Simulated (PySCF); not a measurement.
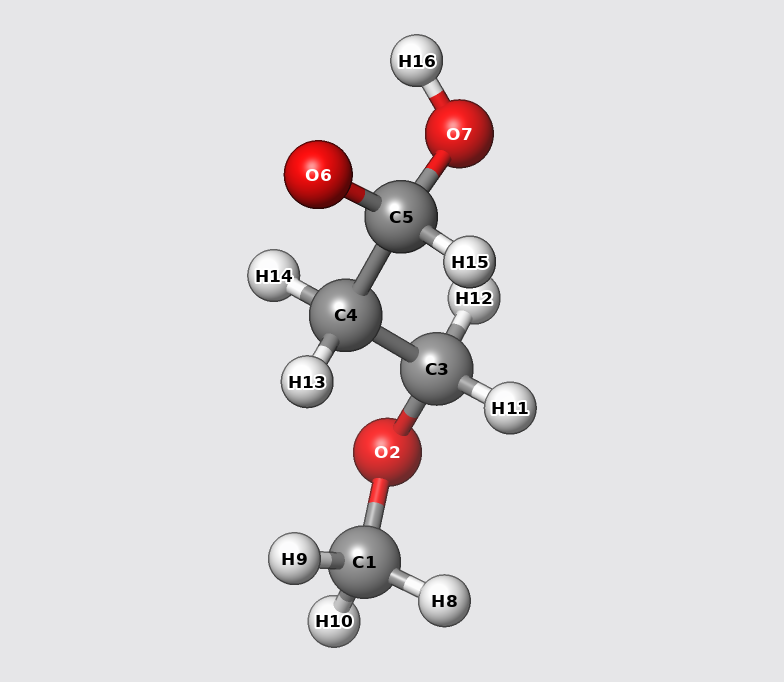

The species is neutral and a spin doublet. The computed structure is the end point of a PBE0-D3(BJ)/def2-SVP optimisation. No frequency run is at hand to confirm it as a minimum. Properties computed with UKS B3LYP, IGLO-III on C O, pcH-1 on H, non-relativistic (PySCF 2.14.0).

Give the isotropic hyperfine couplings (Fermi-contact term alone) of C1, O2, C3, C4, C5, O6, O7, H8, H9, H10, H11, H12, H13, H14, H15, H16.

| atom | isotope | a_iso (MHz) |
| --- | --- | --- |
| C1 | 13C | −0.9 |
| O2 | 17O | −3.6 |
| C3 | 13C | 1.6 |
| C4 | 13C | 72.5 |
| C5 | 13C | −47.2 |
| O6 | 17O | −44.4 |
| O7 | 17O | 3.8 |
| H8 | 1H | 1.5 |
| H9 | 1H | 2.5 |
| H10 | 1H | 0.5 |
| H11 | 1H | 1.9 |
| H12 | 1H | −1.3 |
| H13 | 1H | −10.2 |
| H14 | 1H | −9.4 |
| H15 | 1H | 254.9 |
| H16 | 1H | −2.8 |

Time and hardware: the PySCF run behind this (16 atoms in its input) took 92 s of wall time on one thread (processor not recorded).
